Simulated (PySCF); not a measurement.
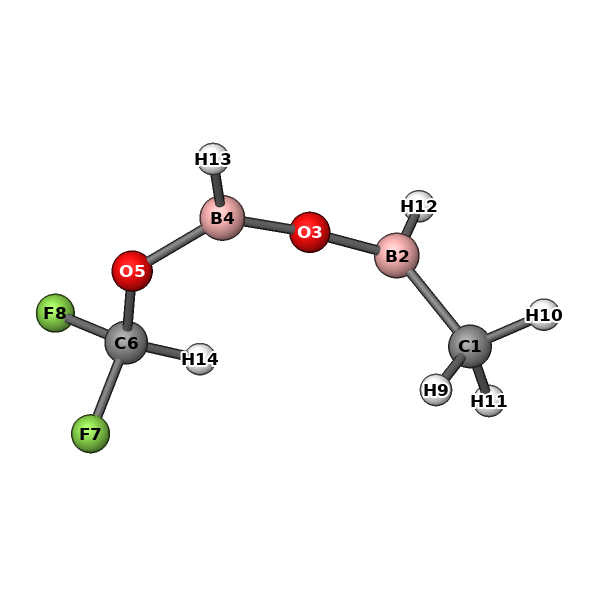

The questions are on isotropic NMR shieldings of the B atoms. Computed geometry: GFN2-xTB optimisation. No frequency run is at hand to confirm it as a minimum. Method: GIAO PBE0/pcSseg-1 NMR shielding, non-relativistic, gas phase (PySCF 2.14.0).

List the isotropic NMR shieldings of the B atoms.

```json
{"atom": "B2", "σ (ppm)": "53.6"}
{"atom": "B4", "σ (ppm)": "80.5"}
```

The geometry is semi-empirical. Around B such bond lengths and angles can be off by a tenth of an ångström or more and by several degrees, and values that hang on the shape move with them.

Cost: the PBE0/pcSseg-1 NMR shielding run behind this (14 atoms in its input) took 22 s of wall time on one thread of Arm Neoverse V1, with a peak memory of 0.69 GiB. The host was shared, so the time is rough.
